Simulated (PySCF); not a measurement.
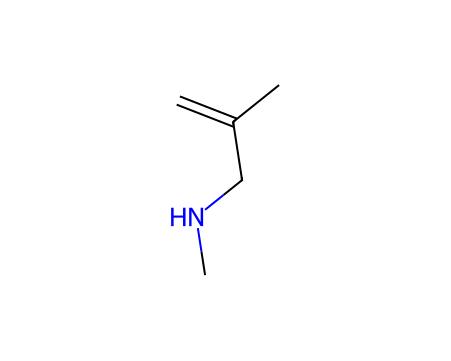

(Drawn from a calculation with PySCF.)

2D structure.

**Write the SMILES.**

C=C(C)CNC

**What is the molecular formula?**

C5H11N.

**An optimisation with PBE0-D3(BJ)/def2-SVP gave a structure of which point group?**

C1. Other conformers may differ.

Timing: the PBE0-D3(BJ)/def2-SVP geometry optimisation behind this (17 atoms in its input) took 40 s (wall time) on one thread (processor not recorded).
